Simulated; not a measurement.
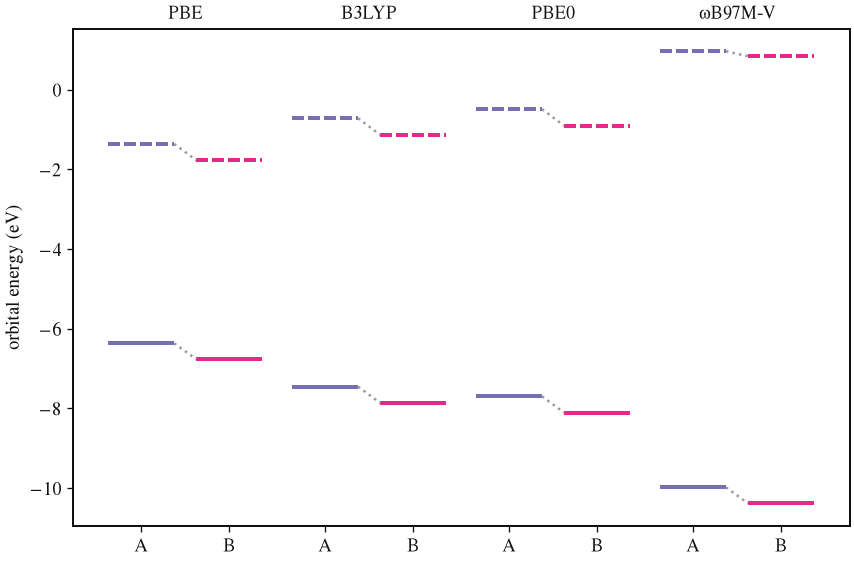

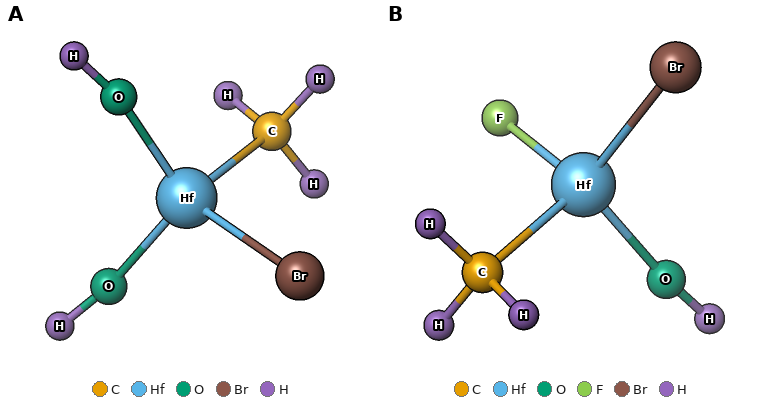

One change: A, CH₅BrHfO₂ (SMILES [CH3][Hf]([OH])([OH])[Br]), becomes B, CH₄BrFHfO (SMILES [CH3][Hf@@]([OH])([F])[Br]). OH on Hf is replaced by F. HOMO (solid) and LUMO (dashed) computed in def2-TZVPP at PBE0-D4/def2-TZVP geometries, both minima by their frequencies, gas phase. Empty levels above zero depend strongly on the basis.

Question: What does the change do to HOMO and LUMO?

Answer: PBE: the HOMO falls by 0.40 eV, the LUMO falls by 0.41 eV, and the separation goes from 5.00 to 4.99 eV. B3LYP: the HOMO falls by 0.41 eV, the LUMO falls by 0.42 eV, and the separation goes from 6.74 to 6.73 eV. PBE0: the HOMO falls by 0.41 eV, the LUMO falls by 0.41 eV, and the separation goes from 7.21 to 7.20 eV. ωB97M-V: the HOMO falls by 0.40 eV, the LUMO falls by 0.13 eV, and the separation goes from 10.95 to 11.22 eV.

Question: Do the functionals agree on the effect?

Answer: They agree on the direction for both levels; the HOMO shift lies between −0.41 and −0.40 eV and the LUMO shift between −0.42 and −0.13 eV, while the separations themselves differ by up to 6.2 eV between functionals.

Known limits of this run: core potentials past krypton; spin-orbit coupling is left out, and with Hf it can shift these values.
